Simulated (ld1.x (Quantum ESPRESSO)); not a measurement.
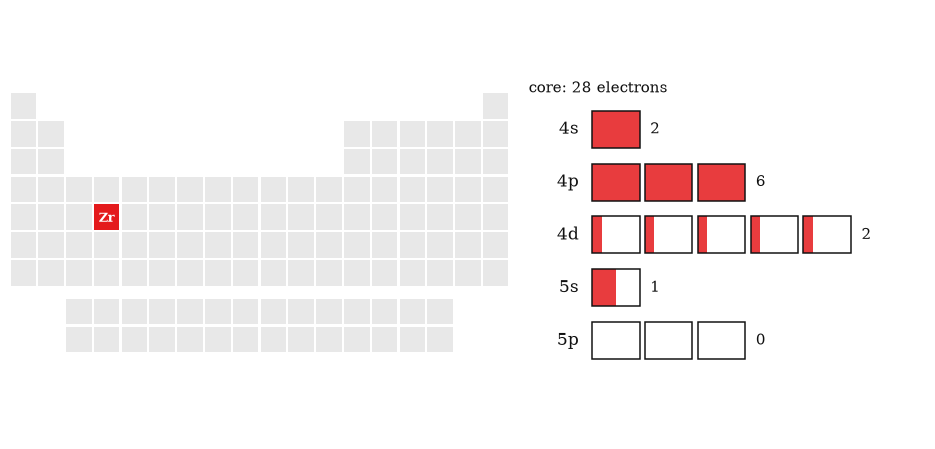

Left, the place of zirconium in the periodic table; right, the valence shells of the reference configuration: a box for each of the 2l + 1 orbitals, shaded by the share of the shell that is filled, with the electron count at the right.

## Pseudopotential generation for Zr (part 1 of 2)

Zirconium (Zr, Z = 40), core [Ar] 3d10, reference valence 4s2 4p6 4d2 5s1 5p0 (an ion of charge +1), valence charge 12. Computed at this level: PAW potential, PBE, scalar-relativistic, made with ld1.x (Quantum ESPRESSO) 7.5.

### The input
```
 &input
   title='Zr', zed=40., rel=1, dft='PBE', iswitch=3,
   config='[Kr] 4d2 5s1 5p0',
   nld=3, rlderiv=2.90, eminld=-6.0, emaxld=5.0, deld=0.02
 /
 &inputp
   pseudotype=3, lpaw=.true., tm=.true., lloc=-1, rcloc=2.30,
   nlcc=.true., new_core_ps=.true., rcore=1.50,
   which_augfun='BG', rmatch_augfun=1.85,
   file_pseudopw='Zr.UPF', file_wfcaegen='ae.wfc', file_wfcncgen='nc.wfc', file_beta='beta', file_chi='chi', file_wfcusgen='us.wfc'
 /
6
4S  1  0   2.00   0.00  2.05  2.25  0.0
5S  2  0   1.00   0.00  2.05  2.25  0.0
4P  2  1   6.00   0.00  1.80  2.20  0.0
5P  3  1   0.00   0.00  1.80  2.20  0.0
4D  3  2   2.00   0.00  2.15  2.65  0.0
4D  3  2   0.00  -0.45  2.15  2.65  0.0
 &test
   configts(1)='4s2 4p6 4d2 5s1 5p0'
 /
```

### Input of the test run
```
 &input
   title='Zr', zed=40., rel=1, dft='PBE', iswitch=2,
   config='[Kr] 4d2 5s1 5p0'
 /
 &test
   file_pseudo='Zr.UPF', nconf=8,
   configts(1)='4s2 4p6 4d2 5s1 5p0',
   configts(2)='4s2 4p6 4d2 5s2 5p0',
   configts(3)='4s2 4p6 4d2 5s0 5p0',
   configts(4)='4s2 4p6 4d1 5s0 5p0',
   configts(5)='4s2 4p6 4d1 5s2 5p1',
   configts(6)='4s1 4p6 4d2 5s2 5p0',
   configts(7)='4s2 4p6 4d2 5s0 5p2',
   configts(8)='4s2 4p6 4d2 5s1.5 5p0'
 /
```

Run as:
```bash
ld1.x < Zr.in > Zr.out
```

### Output
```
     Program LD1 v.7.5
     --------------------------- All-electron run ----------------------------

     Zr
     scalar relativistic calculation

     atomic number is 40.00
     dft =PBE   lsd =0 sic =0 latt =0  beta=0.20 tr2=1.0E-14
     Exchange-correlation= PBE
                           (   1   4   3   4   0   0   0)
     mesh =1225 r(mesh) = 100.59681 a.u. xmin = -7.00 dx = 0.01250
     1 Ry =  13.60569312 eV, c = 137.03599908

     n l     nl                  e(Ry)          e(Ha)          e(eV)
     1 0     1S 1( 2.00)     -1310.6194      -655.3097    -17831.8848
     2 0     2S 1( 2.00)      -182.0212       -91.0106     -2476.5240
     2 1     2P 1( 6.00)      -162.3687       -81.1844     -2209.1390
     3 0     3S 1( 2.00)       -30.2413       -15.1207      -411.4544
     3 1     3P 1( 6.00)       -23.8386       -11.9193      -324.3409
     4 0     4S 1( 2.00)        -4.4966        -2.2483       -61.1791
     4 1     4P 1( 6.00)        -2.8768        -1.4384       -39.1410
     3 2     3D 1(10.00)       -13.3316        -6.6658      -181.3863
     4 2     4D 1( 2.00)        -0.7337        -0.3668        -9.9822
     5 0     5S 1( 1.00)        -0.7309        -0.3654        -9.9443
     5 1     5P 1( 0.00)        -0.4602        -0.2301        -6.2615

     final scf error:  8.8E-15 reached in  23 iterations

     Etot =   -7196.542213 Ry,   -3598.271106 Ha,  -97913.944892 eV

     Ekin =    7399.671122 Ry,    3699.835561 Ha,  100677.654493 eV
     Encl =  -17309.385396 Ry,   -8654.692698 Ha, -235506.185849 eV
     Eh   =    2940.646499 Ry,    1470.323250 Ha,   40009.533852 eV
     Exc  =    -227.474437 Ry,    -113.737219 Ha,   -3094.947389 eV

     normalization and overlap integrals

     s(1S/1S) =  1.000000  <r> =   0.0371  <r2> =    0.0019  r(max) =   0.0241
     s(2S/2S) =  1.000000  <r> =   0.1626  <r2> =    0.0312  r(max) =   0.1368
     s(2P/2P) =  1.000000  <r> =   0.1417  <r2> =    0.0245  r(max) =   0.1093
     s(3S/3S) =  1.000000  <r> =   0.4584  <r2> =    0.2410  r(max) =   0.4060
     s(3P/3P) =  1.000000  <r> =   0.4621  <r2> =    0.2489  r(max) =   0.4010
     s(4S/4S) =  1.000000  <r> =   1.2131  <r2> =    1.6691  r(max) =   1.0764
     s(4P/4P) =  1.000000  <r> =   1.3677  <r2> =    2.1464  r(max) =   1.1748
     s(3D/3D) =  1.000000  <r> =   0.4525  <r2> =    0.2477  r(max) =   0.3495
     s(4D/4D) =  1.000000  <r> =   2.1365  <r2> =    5.5499  r(max) =   1.5859
     s(5S/5S) =  1.000000  <r> =   3.4278  <r2> =   13.2670  r(max) =   3.0000
     s(5P/5P) =  1.000000  <r> =   4.2925  <r2> =   20.8610  r(max) =   3.7103

     ------------------------ End of All-electron run ------------------------

     --------------------- Generating PAW atomic setup --------------------

      Generating local potential from pseudized AE potential:
      Matching radius rcloc =   2.3000

      Local pseudo, rcloc= 2.307 Estimated cut-off energy=     4.48 Ry

      Computing core charge for nlcc:

       r > 1.51 : true rho core
      Core charge pseudized with two Bessel functions
      Integrated core pseudo-charge :   0.68
      Wfc-us  4S rcutus= 2.250  Estimated cut-off energy=    11.21 Ry
      Wfc-us  5S rcutus= 2.250  Estimated cut-off energy=    23.03 Ry
      Wfc-us  4P rcutus= 2.195  Estimated cut-off energy=    17.69 Ry
      Wfc-us  5P rcutus= 2.195  Estimated cut-off energy=    33.01 Ry
      Wfc-us  4D rcutus= 2.681  Estimated cut-off energy=    16.16 Ry
      Wfc-us  4D rcutus= 2.681  Estimated cut-off energy=    18.08 Ry

     Required augmentation: BG   radius:    1.850000
     Message from routine us2paw:
     WARNING: using Bloechl style augmentation functions is not a good idea, as analytical overlap are not implemented in pwscf: use BESSEL or GAUSS instead.
     Message from routine us2paw:
     WARNING: using Bloechl style augmentation functions is not a good idea, as analytical overlap are not implemented in pwscf: use BESSEL or GAUSS instead.
     Message from routine us2paw:
     WARNING: using Bloechl style augmentation functions is not a good idea, as analytical overlap are not implemented in pwscf: use BESSEL or GAUSS instead.
     Message from routine us2paw:
     WARNING: using Bloechl style augmentation functions is not a good idea, as analytical overlap are not implemented in pwscf: use BESSEL or GAUSS instead.
     Message from routine us2paw:
     WARNING: using Bloechl style augmentation functions is not a good idea, as analytical overlap are not implemented in pwscf: use BESSEL or GAUSS instead.
     Message from routine us2paw:
     WARNING: using Bloechl style augmentation functions is not a good idea, as analytical overlap are not implemented in pwscf: use BESSEL or GAUSS instead.
     Message from routine us2paw:
     WARNING: using Bloechl style augmentation functions is not a good idea, as analytical overlap are not implemented in pwscf: use BESSEL or GAUSS instead.
     Message from routine us2paw:
     WARNING: using Bloechl style augmentation functions is not a good idea, as analytical overlap are not implemented in pwscf: use BESSEL or GAUSS instead.
     Message from routine us2paw:
     WARNING: using Bloechl style augmentation functions is not a good idea, as analytical overlap are not implemented in pwscf: use BESSEL or GAUSS instead.
     Message from routine us2paw:
     WARNING: using Bloechl style augmentation functions is not a good idea, as analytical overlap are not implemented in pwscf: use BESSEL or GAUSS instead.
     Message from routine us2paw:
     WARNING: using Bloechl style augmentation functions is not a good idea, as analytical overlap are not implemented in pwscf: use BESSEL or GAUSS instead.
     Message from routine us2paw:
     WARNING: using Bloechl style augmentation functions is not a good idea, as analytical overlap are not implemented in pwscf: use BESSEL or GAUSS instead.
     Message from routine us2paw:
     WARNING: using Bloechl style augmentation functions is not a good idea, as analytical overlap are not implemented in pwscf: use BESSEL or GAUSS instead.
     Message from routine us2paw:
     WARNING: using Bloechl style augmentation functions is not a good idea, as analytical overlap are not implemented in pwscf: use BESSEL or GAUSS instead.
     Message from routine us2paw:
     WARNING: using Bloechl style augmentation functions is not a good idea, as analytical overlap are not implemented in pwscf: use BESSEL or GAUSS instead.
     Message from routine us2paw:
     WARNING: using Bloechl style augmentation functions is not a good idea, as analytical overlap are not implemented in pwscf: use BESSEL or GAUSS instead.
     Message from routine us2paw:
     WARNING: using Bloechl style augmentation functions is not a good idea, as analytical overlap are not implemented in pwscf: use BESSEL or GAUSS instead.
     Message from routine us2paw:
     WARNING: using Bloechl style augmentation functions is not a good idea, as analytical overlap are not implemented in pwscf: use BESSEL or GAUSS instead.
     Message from routine us2paw:
     WARNING: using Bloechl style augmentation functions is not a good idea, as analytical overlap are not implemented in pwscf: use BESSEL or GAUSS instead.
     Message from routine us2paw:
     WARNING: using Bloechl style augmentation functions is not a good idea, as analytical overlap are not implemented in pwscf: use BESSEL or GAUSS instead.
     Message from routine us2paw:
     WARNING: using Bloechl style augmentation functions is not a good idea, as analytical overlap are not implemented in pwscf: use BESSEL or GAUSS instead.
     Message from routine us2paw:
     WARNING: using Bloechl style augmentation functions is not a good idea, as analytical overlap are not implemented in pwscf: use BESSEL or GAUSS instead.
     Message from routine us2paw:
     WARNING: using Bloechl style augmentation functions is not a good idea, as analytical overlap are not implemented in pwscf: use BESSEL or GAUSS instead.
     Message from routine us2paw:
     WARNING: using Bloechl style augmentation functions is not a good idea, as analytical overlap are not implemented in pwscf: use BESSEL or GAUSS instead.
     Message from routine us2paw:
     WARNING: using Bloechl style augmentation functions is not a good idea, as analytical overlap are not implemented in pwscf: use BESSEL or GAUSS instead.
     Message from routine us2paw:
     WARNING: using Bloechl style augmentation functions is not a good idea, as analytical overlap are not implemented in pwscf: use BESSEL or GAUSS instead.
     Gaussians generated with zeta:     9.040586

     Estimated PAW energy = -306.154274 Ryd

     The PAW screened D coefficients
     0.38453     1.99336     0.00000     0.00000     0.00000     0.00000
     1.99336     1.23759     0.00000     0.00000     0.00000     0.00000
     0.00000     0.00000    -1.25225     0.07441     0.00000     0.00000
     0.00000     0.00000     0.07441    -0.17715     0.00000     0.00000
     0.00000     0.00000     0.00000     0.00000    -0.46076    -0.27250
     0.00000     0.00000     0.00000     0.00000    -0.27250    -0.15925

     The PAW descreened D coefficients (US)
     0.10213    -1.95622     0.00000     0.00000     0.00000     0.00000
    -1.95622    -2.58766     0.00000     0.00000     0.00000     0.00000
     0.00000     0.00000     1.02811    -1.39669     0.00000     0.00000
     0.00000     0.00000    -1.39669    -1.77892     0.00000     0.00000
     0.00000     0.00000     0.00000     0.00000     2.47876     1.62118
     0.00000     0.00000     0.00000     0.00000     1.62118     1.05911

     ------------------- End of pseudopotential generation -------------------

     --------------------------- All-electron run ----------------------------

     Zr
     scalar relativistic calculation

     atomic number is 40.00
     dft = SLA  PW   PBX  PBC   lsd =0 sic =0 latt =0  beta=0.20 tr2=1.0E-14
     Exchange-correlation=  SLA  PW   PBX  PBC
                           (   1   4   3   4   0   0   0)
     mesh =1225 r(mesh) = 100.59681 a.u. xmin = -7.00 dx = 0.01250
     1 Ry =  13.60569312 eV, c = 137.03599908

     n l     nl                  e(Ry)          e(Ha)          e(eV)
     1 0     1S 1( 2.00)     -1310.6194      -655.3097    -17831.8848
     2 0     2S 1( 2.00)      -182.0212       -91.0106     -2476.5240
     2 1     2P 1( 6.00)      -162.3687       -81.1844     -2209.1390
     3 0     3S 1( 2.00)       -30.2413       -15.1207      -411.4544
     3 1     3P 1( 6.00)       -23.8386       -11.9193      -324.3409
     4 0     4S 1( 2.00)        -4.4966        -2.2483       -61.1791
     4 1     4P 1( 6.00)        -2.8768        -1.4384       -39.1410
     3 2     3D 1(10.00)       -13.3316        -6.6658      -181.3863
     4 2     4D 1( 2.00)        -0.7337        -0.3668        -9.9822
     5 0     5S 1( 1.00)        -0.7309        -0.3654        -9.9443
     5 1     5P 1( 0.00)        -0.4602        -0.2301        -6.2615

     final scf error:  8.8E-15 reached in  23 iterations

     Etot =   -7196.542213 Ry,   -3598.271106 Ha,  -97913.944892 eV

     Ekin =    7399.671122 Ry,    3699.835561 Ha,  100677.654493 eV
     Encl =  -17309.385396 Ry,   -8654.692698 Ha, -235506.185849 eV
     Eh   =    2940.646499 Ry,    1470.323250 Ha,   40009.533852 eV
     Exc  =    -227.474437 Ry,    -113.737219 Ha,   -3094.947389 eV

     normalization and overlap integrals

     s(1S/1S) =  1.000000  <r> =   0.0371  <r2> =    0.0019  r(max) =   0.0241
     s(2S/2S) =  1.000000  <r> =   0.1626  <r2> =    0.0312  r(max) =   0.1368
     s(2P/2P) =  1.000000  <r> =   0.1417  <r2> =    0.0245  r(max) =   0.1093
     s(3S/3S) =  1.000000  <r> =   0.4584  <r2> =    0.2410  r(max) =   0.4060
     s(3P/3P) =  1.000000  <r> =   0.4621  <r2> =    0.2489  r(max) =   0.4010
     s(4S/4S) =  1.000000  <r> =   1.2131  <r2> =    1.6691  r(max) =   1.0764
     s(4P/4P) =  1.000000  <r> =   1.3677  <r2> =    2.1464  r(max) =   1.1748
     s(3D/3D) =  1.000000  <r> =   0.4525  <r2> =    0.2477  r(max) =   0.3495
     s(4D/4D) =  1.000000  <r> =   2.1365  <r2> =    5.5499  r(max) =   1.5859
     s(5S/5S) =  1.000000  <r> =   3.4278  <r2> =   13.2670  r(max) =   3.0000
     s(5P/5P) =  1.000000  <r> =   4.2925  <r2> =   20.8610  r(max) =   3.7103

     ------------------------ End of All-electron run ------------------------

     Computing logarithmic derivative in   2.90778
     Computing logarithmic derivative in   2.90778
     Computing the partial wave expansion
     R is outside the sphere for l=    0 j= 0.00
     R is outside the sphere for l=    0 j= 0.00
     R is outside the sphere for l=    1 j= 0.00
     R is outside the sphere for l=    1 j= 0.00
     R is outside the sphere for l=    2 j= 0.00
     R is outside the sphere for l=    2 j= 0.00

     ---------------------- Testing the pseudopotential ----------------------

     Zr
     scalar relativistic calculation

     atomic number is 40.00   valence charge is 12.00
     dft = SLA  PW   PBX  PBC   lsd =0 sic =0 latt =0  beta=0.20 tr2=1.0E-14
     mesh =1225 r(mesh) = 100.59681 xmin = -7.00 dx = 0.01250

     n l     nl             e AE (Ry)        e PS (Ry)    De AE-PS (Ry)
     1 0     4S   1( 2.00)       -4.49658       -4.49655       -0.00003
     2 1     4P   1( 6.00)       -2.87681       -2.87679       -0.00003
     3 2     4D   1( 2.00)       -0.73368       -0.73366       -0.00001
     2 0     5S   1( 1.00)       -0.73090       -0.73090        0.00000
     3 1     5P   1( 0.00)       -0.46021       -0.46021       -0.00000

     eps = 5.9E-15  iter = 11

     Etot =   -7196.542213 Ry,   -3598.271106 Ha,  -97913.944892 eV
     Etotps =  -306.154271 Ry,    -153.077136 Ha,   -4165.441061 eV

     Ekin =     136.125408 Ry,      68.062704 Ha,    1852.080529 eV
     Encl =    -283.110979 Ry,    -141.555490 Ha,   -3851.921102 eV
     Ehrt =      68.305842 Ry,      34.152921 Ha,     929.348326 eV
     Ecxc =    -227.474542 Ry,    -113.737271 Ha,   -3094.948813 eV
     (Ecc =      -0.597251 Ry,      -0.298626 Ha,      -8.126014 eV)

     ---------------------- End of pseudopotential test ----------------------
```

(Continued in part 2.) Outcome of the run: generated, but the overlap operator is not positive, so unusable.

The run behind this took 1.9 s of wall time on one thread (processor not recorded).
